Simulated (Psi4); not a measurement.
Single-point calculation, with input and output: GaH₃

GaH₃, multiplicity 3, SMILES [GaH3], computed with B3LYP/6-31G*, UKS (Psi4 1.11).

The geometry is that of the parent species in another charge or spin state. The geometry comes from this level: PBE0-D4/def2-TZVP.

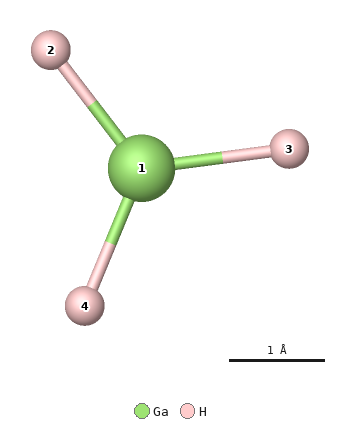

**Figure 1.** The structure as given in the input (ball-and-stick view, seen on its broad side; atoms are numbered from 1 in the order of the input). Sticks mark near contacts. Bond lengths as drawn: Ga–H 1.57 Å.

Input file (calc.dat)
```
memory 2.2 GB

molecule {
  0 3
  Ga
  H 1 r2
  H 1 r3 2 a3
  H 1 r4 3 a4 2 d4

  r2 = 1.568434
  r3 = 1.568404
  a3 = 119.9994
  r4 = 1.568358
  a4 = 120.00294
  d4 = 179.88964
  symmetry c1
}

set basis 6-31G*
set reference uks
set puream false
set e_convergence 1e-09
set d_convergence 1e-08
set scf_type pk
set dft_radial_points 99
set dft_spherical_points 590
set maxiter 100

E, wfn = energy("b3lyp", return_wfn=True)
oeprop(wfn, "MAYER_INDICES", "WIBERG_LOWDIN_INDICES", "QUADRUPOLE", title="B3LYP")
print_variables()
```

Command:
```bash
psi4 -i calc.dat -o calc.out -n 1
```

Output
```
Psi4 1.11 release

   => Loading Basis Set <=

    Name: 6-31G*
    Role: ORBITAL
    Keyword: BASIS

         ---------------------------------------------------------
                                   SCF
                              UKS Reference
                        1 Threads,   2098 MiB Core
         ---------------------------------------------------------

  ==> Geometry <==

    Molecular point group: c1
    Full point group: C1

    Geometry (in Angstrom), charge = 0, multiplicity = 3:

       Center              X                  Y                   Z               Mass
    ------------   -----------------  -----------------  -----------------  -----------------
         GA           0.000036644757    -0.000000242101    -0.000001749225    68.925573500000
         H            0.000036644757    -0.000000242101     1.568432250775     1.007825032230
         H            0.000036644757     1.358285677366    -0.784189525331     1.007825032230
         H           -0.002579439692    -1.358268877902    -0.784123095232     1.007825032230

  Running in c1 symmetry.

  Rotational constants: A =      4.53335  B =      4.53309  C =      2.26661 [cm^-1]
  Rotational constants: A = 135906.47685  B = 135898.71194  C =  67951.33739 [MHz]
  Nuclear repulsion =   31.962563877615406

  Charge       = 0
  Multiplicity = 3
  Electrons    = 34
  Nalpha       = 18
  Nbeta        = 16

  ==> Algorithm <==

  SCF Algorithm Type is PK.
  DIIS enabled.
  MOM disabled.
  Fractional occupation disabled.
  Guess Type is SAD.
  Energy threshold   = 1.00e-09
  Density threshold  = 1.00e-08
  Integral threshold = 1.00e-12

  ==> Primary Basis <==

  Basis Set: 6-31G*
    Blend: 6-31G*
    Number of shells: 18
    Number of basis functions: 41
    Number of Cartesian functions: 41
    Spherical Harmonics?: false
    Max angular momentum: 2

  ==> DFT Potential <==

   => LibXC <=

    Version 7.1.2

   => Composite Functional: B3LYP <=

    B3LYP Hyb-GGA Exchange-Correlation Functional

    Deriv               =              1
    GGA                 =           TRUE
    Meta                =          FALSE

    Exchange Hybrid     =           TRUE
    MP2 Hybrid          =          FALSE

   => Exchange Functionals <=

    0.0800   Slater exchange
    0.7200         Becke 88

   => Exact (HF) Exchange <=

    0.2000               HF

   => Correlation Functionals <=

    0.1900   Vosko, Wilk & Nusair (VWN5_RPA)
    0.8100   Lee, Yang & Parr

   => LibXC Density Thresholds  <==

    XC_HYB_GGA_XC_B3LYP:  1.00E-15

   => Molecular Quadrature <=

    Radial Scheme          =       TREUTLER
    Pruning Scheme         =           NONE
    Nuclear Scheme         =       TREUTLER

    Blocking Scheme        =         OCTREE
    BS radius alpha        =              1
    Pruning alpha          =              1
    Radial Points          =             99
    Spherical Points       =            590
    Total Points           =         224791
    Total Blocks           =           1647
    Max Points             =            256
    Max Functions          =             41
    Weights Tolerance      =       1.00E-15

  ==> Integral Setup <==

  Using in-core PK algorithm.
   Calculation information:
      Number of atoms:                   4
      Number of AO shells:              18
      Number of primitives:             55
      Number of atomic orbitals:        41
      Number of basis functions:        41

      Integral cutoff                 1.00e-12
      Number of threads:                 1

  Performing in-core PK
  Using 742182 doubles for integral storage.
  We computed 14706 shell quartets total.
  Whereas there are 14706 unique shell quartets.

  ==> DiskJK: Disk-Based J/K Matrices <==

    J tasked:                  Yes
    K tasked:                  Yes
    wK tasked:                  No
    Memory [MiB]:             1343
    Schwarz Cutoff:          1E-12

  Cached 100.0% of DFT collocation blocks in 0.224 [GiB].

  Minimum eigenvalue in the overlap matrix is 6.8161351405E-04.
  Reciprocal condition number of the overlap matrix is 1.2298206496E-04.
    Using symmetric orthogonalization.

  ==> Pre-Iterations <==

  SCF Guess: Superposition of Atomic Densities via on-the-fly atomic UHF (no occupation information).

   -------------------------
    Irrep   Nso     Nmo
   -------------------------
     A         41      41
   -------------------------
    Total      41      41
   -------------------------

  ==> Iterations <==

                        Total Energy        Delta E     RMS |[F,P]|

   @UKS iter SAD: -1922.91630573265547   -1.92292e+03   0.00000e+00
   @UKS iter   1: -1924.04121486126087   -1.12491e+00   7.71061e-02 ADIIS/DIIS
   @UKS iter   2: -1880.43492653584440    4.36063e+01   2.07035e-01 ADIIS
   @UKS iter   3: -1923.58257337773807   -4.31476e+01   9.49013e-02 ADIIS/DIIS
   @UKS iter   4: -1926.20955925487374   -2.62699e+00   4.01016e-03 ADIIS/DIIS
   @UKS iter   5: -1926.21486926864713   -5.31001e-03   8.82181e-04 ADIIS/DIIS
   @UKS iter   6: -1926.21636057123942   -1.49130e-03   3.21698e-04 ADIIS/DIIS
   @UKS iter   7: -1926.21649081560417   -1.30244e-04   1.15879e-04 ADIIS/DIIS
   @UKS iter   8: -1926.21652055803156   -2.97424e-05   7.43027e-05 DIIS
   @UKS iter   9: -1926.21653036044700   -9.80242e-06   3.78853e-05 DIIS
   @UKS iter  10: -1926.21653391744894   -3.55700e-06   3.54684e-05 DIIS
   @UKS iter  11: -1926.21653895338000   -5.03593e-06   3.23507e-05 DIIS
   @UKS iter  12: -1926.21656239963409   -2.34463e-05   1.69313e-05 DIIS
   @UKS iter  13: -1926.21656454155163   -2.14192e-06   1.17715e-05 DIIS
   @UKS iter  14: -1926.21656633208931   -1.79054e-06   1.84115e-06 DIIS
   @UKS iter  15: -1926.21656640895822   -7.68689e-08   1.20629e-06 DIIS
   @UKS iter  16: -1926.21656641193181   -2.97359e-09   8.00078e-08 DIIS
   @UKS iter  17: -1926.21656641193977   -7.95808e-12   1.11241e-07 DIIS
   @UKS iter  18: -1926.21656641197410   -3.43334e-11   2.59690e-08 DIIS
   @UKS iter  19: -1926.21656641197637   -2.27374e-12   2.54853e-09 DIIS
  Energy and wave function converged.

  ==> Post-Iterations <==

   Electrons on quadrature grid:
      Nalpha   =   17.9999999005 ; deviation = -9.950e-08
      Nbeta    =   15.9999999652 ; deviation = -3.481e-08
      Ntotal   =   33.9999998657 ; deviation = -1.343e-07

   @Spin Contamination Metric:   4.436950586E-03
   @S^2 Expected:                2.000000000E+00
   @S^2 Observed:                2.004436951E+00
   @S   Expected:                1.000000000E+00
   @S   Observed:                1.000000000E+00

    Orbital Energies [Eh]
    ---------------------

    Alpha Occupied:

       1A   -372.589141     2A    -45.974997     3A    -40.731160
       4A    -40.730183     5A    -40.728965     6A     -5.538660
       7A     -3.825035     8A     -3.817959     9A     -3.817224
      10A     -0.862398    11A     -0.857380    12A     -0.853282
      13A     -0.850035    14A     -0.846650    15A     -0.525374
      16A     -0.397970    17A     -0.341919    18A     -0.143996

    Alpha Virtual:

      19A      0.000844    20A      0.042653    21A      0.054378
      22A      0.059124    23A      0.129289    24A      0.131496
      25A      0.145127    26A      0.362698    27A      0.379080
      28A      0.491594    29A      0.515525    30A      0.522565
      31A      0.796302    32A      0.937983    33A      0.993160
      34A      1.013094    35A      2.793740    36A      2.804825
      37A      2.855036    38A      2.888164    39A      2.890952
      40A      3.201434    41A     73.763168

    Beta Occupied:

       1A   -372.588063     2A    -45.974282     3A    -40.729597
       4A    -40.728571     5A    -40.728308     6A     -5.536508
       7A     -3.821960     8A     -3.815712     9A     -3.814592
      10A     -0.855118    11A     -0.855030    12A     -0.849132
      13A     -0.846482    14A     -0.843566    15A     -0.460261
      16A     -0.313760

    Beta Virtual:

      17A     -0.274725    18A     -0.056618    19A      0.039938
      20A      0.061830    21A      0.062657    22A      0.075529
      23A      0.152553    24A      0.153701    25A      0.155379
      26A      0.408375    27A      0.410483    28A      0.529743
      29A      0.536588    30A      0.536658    31A      0.840006
      32A      0.997808    33A      1.027066    34A      1.041551
      35A      2.805629    36A      2.813246    37A      2.867854
      38A      2.892826    39A      2.896505    40A      3.217256
      41A     73.765125

    Final Occupation by Irrep:
              A
    DOCC [    16 ]
    SOCC [     2 ]
    NA   [    18 ]
    NB   [    16 ]

  @UKS Final Energy: -1926.21656641197637

   => Energetics <=

    Nuclear Repulsion Energy =             31.9625638776154055
    One-Electron Energy =               -2747.1446983335013101
    Two-Electron Energy =                 850.1488377185523859
    DFT Exchange-Correlation Energy =     -61.1832696746429860
    Empirical Dispersion Energy =           0.0000000000000000
    VV10 Nonlocal Energy =                  0.0000000000000000
    Total Energy =                      -1926.2165664119763733

  UHF NO Occupations:
  HONO-2 :   16  A 1.9983166
  HONO-1 :   17  A 1.0000000
  HONO-0 :   18  A 1.0000000
  LUNO+0 :   19  A 0.0016834
  LUNO+1 :   20  A 0.0004199
  LUNO+2 :   21  A 0.0000647
  LUNO+3 :   22  A 0.0000291

Computation Completed

Properties will be evaluated at   0.000000,   0.000000,   0.000000 [a0]

Properties computed using the SCF density matrix

 Multipole Moments:

 ------------------------------------------------------------------------------------
     Multipole            Electronic (a.u.)      Nuclear  (a.u.)        Total (a.u.)
 ------------------------------------------------------------------------------------

 L = 1.  Multiply by 2.5417464519 to convert [e a0] to [Debye]
 Dipole X            :          0.0013302           -0.0025892           -0.0012590
 Dipole Y            :          0.0001258            0.0000171            0.0001429
 Dipole Z            :          0.4831588            0.0001236            0.4832824
 Magnitude           :                                                    0.4832841

 ------------------------------------------------------------------------------------

	total time  =         26 seconds =       0.43 minutes

Properties will be evaluated at   0.000000,   0.000000,   0.000000 [a0]

Properties computed using the B3LYP density matrix

 Multipole Moments:

 ------------------------------------------------------------------------------------
     Multipole            Electronic (a.u.)      Nuclear  (a.u.)        Total (a.u.)
 ------------------------------------------------------------------------------------

 L = 1.  Multiply by 2.5417464519 to convert [e a0] to [Debye]
 Dipole X            :          0.0013302           -0.0025892           -0.0012590
 Dipole Y            :          0.0001258            0.0000171            0.0001429
 Dipole Z            :          0.4831588            0.0001236            0.4832824
 Magnitude           :                                                    0.4832841

 L = 2.  Multiply by 1.3450342976 to convert [e a0^2] to [Debye ang]
 Quadrupole XX       :        -17.9034660            0.0000239          -17.9034421
 Quadrupole XY       :         -0.0101404            0.0126892            0.0025488
 Quadrupole XZ       :         -0.0056841            0.0073254            0.0016414
 Quadrupole YY       :        -28.4325999           13.1766376          -15.2559623
 Quadrupole YZ       :         -0.0000120           -0.0003706           -0.0003826
 Quadrupole ZZ       :        -25.2514983           13.1764506          -12.0750477
 Traceless XX        :          5.9590554           -8.7843468           -2.8252914
 Traceless YY        :         -4.5700785            4.3922669           -0.1778116
 Traceless ZZ        :         -1.3889769            4.3920799            3.0031030

 ------------------------------------------------------------------------------------

  Mayer Bond Indices:

  Total Bond Index:
  Irrep: 1 Size: 4 x 4

                 1                   2                   3                   4

    1     0.00000000000000     0.62412300517815     0.87359826284815     0.87367408234195
    2     0.62412300517815     0.00000000000000     0.03570367283397     0.03566502887980
    3     0.87359826284815     0.03570367283397     0.00000000000000     0.06759912400853
    4     0.87367408234195     0.03566502887980     0.06759912400853     0.00000000000000

  Alpha Contribution:
  Irrep: 1 Size: 4 x 4

                 1                   2                   3                   4

    1     0.00000000000000     0.44492867910615     0.48210011436650     0.48210236821894
    2     0.44492867910615     0.00000000000000     0.00536742264545     0.00536777105940
    3     0.48210011436650     0.00536742264545     0.00000000000000     0.01115198060101
    4     0.48210236821894     0.00536777105940     0.01115198060101     0.00000000000000

  Beta Contribution:
  Irrep: 1 Size: 4 x 4

                 1                   2                   3                   4

    1     0.00000000000000     0.17919432607200     0.39149814848166     0.39157171412302
    2     0.17919432607200     0.00000000000000     0.03033625018852     0.03029725782040
    3     0.39149814848166     0.03033625018852     0.00000000000000     0.05644714340752
    4     0.39157171412302     0.03029725782040     0.05644714340752     0.00000000000000

  Atomic Valences:

 #  #
 Irrep: 1
      1:    2.371395350368257
      2:    0.695491706891927
      3:    0.976901059690650
      4:    0.976938235230280

  Wiberg Bond Indices using Orthogonal Lowdin Orbitals:

  Total Bond Index:
  Irrep: 1 Size: 4 x 4

                 1                   2                   3                   4

    1     0.00000000000000     0.65790017592655     0.86235651694488     0.86242639401714
    2     0.65790017592655     0.00000000000000     0.03643188241647     0.03639939472024
    3     0.86235651694488     0.03643188241647     0.00000000000000     0.08161387854544
    4     0.86242639401714     0.03639939472024     0.08161387854544     0.00000000000000

  Alpha Contribution:
  Irrep: 1 Size: 4 x 4

                 1                   2                   3                   4

    1     0.00000000000000     0.47120217690515     0.47554672056687     0.47554325133225
    2     0.47120217690515     0.00000000000000     0.01026834236633     0.01027013839202
    3     0.47554672056687     0.01026834236633     0.00000000000000     0.01740388187037
    4     0.47554325133225     0.01027013839202     0.01740388187037     0.00000000000000

  Beta Contribution:
  Irrep: 1 Size: 4 x 4

                 1                   2                   3                   4

    1     0.00000000000000     0.18669799902140     0.38680979637801     0.38688314268489
    2     0.18669799902140     0.00000000000000     0.02616354005014     0.02612925632822
    3     0.38680979637801     0.02616354005014     0.00000000000000     0.06420999667507
    4     0.38688314268489     0.02612925632822     0.06420999667507     0.00000000000000

  Atomic Valences:

 #  #
 Irrep: 1
      1:    2.382683086888568
      2:    0.730731453063262
      3:    0.980402277906792
      4:    0.980439667282822

  Variable Map:
  ----------------------------------------------------------------------------
  "CURRENT ENERGY"              =>   -1926.216566411976
  "CURRENT REFERENCE ENERGY"    =>   -1926.216566411976
  "DD SOLVATION ENERGY"         =>       0.000000000000
  "DFT FUNCTIONAL TOTAL ENERGY" =>   -1926.216566411976
  "DFT TOTAL ENERGY"            =>   -1926.216566411976
  "DFT VV10 ENERGY"             =>       0.000000000000
  "DFT XC ENERGY"               =>     -61.183269674643
  "GRID ELECTRONS ALPHA"        =>      17.999999900497
  "GRID ELECTRONS BETA"         =>      15.999999965194
  "GRID ELECTRONS TOTAL"        =>      33.999999865691
  "NUCLEAR REPULSION ENERGY"    =>      31.962563877615
  "ONE-ELECTRON ENERGY"         =>   -2747.144698333501
  "PCM POLARIZATION ENERGY"     =>       0.000000000000
  "PE ENERGY"                   =>       0.000000000000
  "SCF ITERATION ENERGY"        =>   -1926.216566411976
  "SCF ITERATIONS"              =>      19.000000000000
  "SCF TOTAL ENERGY"            =>   -1926.216566411976
  "TWO-ELECTRON ENERGY"         =>     850.148837718552
  "XC GRID RADIAL POINTS"       =>      99.000000000000
  "XC GRID SPHERICAL POINTS"    =>     590.000000000000
  "XC GRID TOTAL POINTS"        =>  224791.000000000000

  Array Variable Map:
  ----------------------------------------------------------------------------
  "B3LYP DIPOLE"                =>      -0.001259025836 ... 0.483282426116 1 by 3
  "B3LYP QUADRUPOLE"            =>     -17.903442105701 ... -12.075047726623 1 by 6
  "CURRENT DIPOLE"              =>      -0.001259025836 ... 0.483282426116 1 by 3
  "SCF DIPOLE"                  =>      -0.001259025836 ... 0.483282426116 1 by 3
  "SCF TOTAL ENERGIES"          =>   -1922.916305732655 ... -1926.216566411976 1 by 20

    Psi4 run time: 0:00:26.17
```

Results in brief

- outcome: converged
- total energy: −1926.216566 hartree
- basis functions: 41
- ⟨S²⟩: 2.004
- dipole moment: 1.23 D
- hardware: 1 thread of Intel Xeon @ 2.50GHz (Skylake/Cascade Lake), 32 GiB of memory available, shared host
- wall time: 29 s
- peak memory: 0.46 GiB
